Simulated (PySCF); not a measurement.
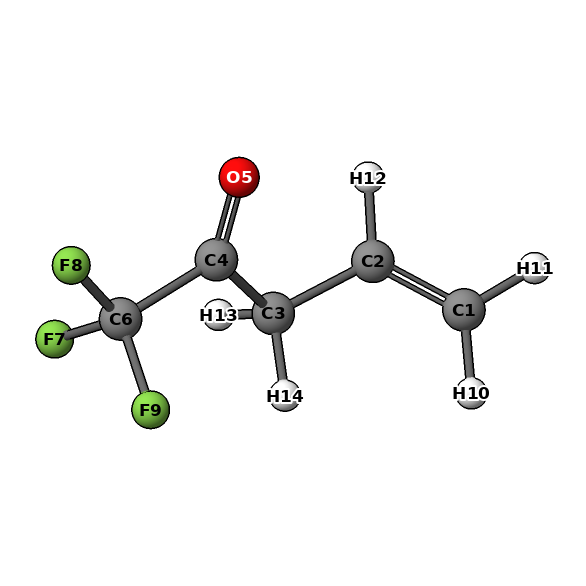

The questions are on isotropic NMR shieldings of the F atoms. The geometry was computed by an optimisation with PBE0-D3(BJ)/def2-SVP. No frequency run is at hand to confirm it as a minimum. Level of theory: GIAO PBE0/pcSseg-1 NMR shielding, non-relativistic, IEF-PCM dimethylsulfoxide (PySCF 2.14.0).

List the isotropic NMR shieldings of the F atoms.

| atom | σ (ppm) |
| --- | --- |
| F7 | 265.9 |
| F8 | 286.0 |
| F9 | 266.1 |

Cost: the PBE0/pcSseg-1 NMR shielding run behind this (14 atoms in its input) needed 31 s of wall time on one thread (processor not recorded).
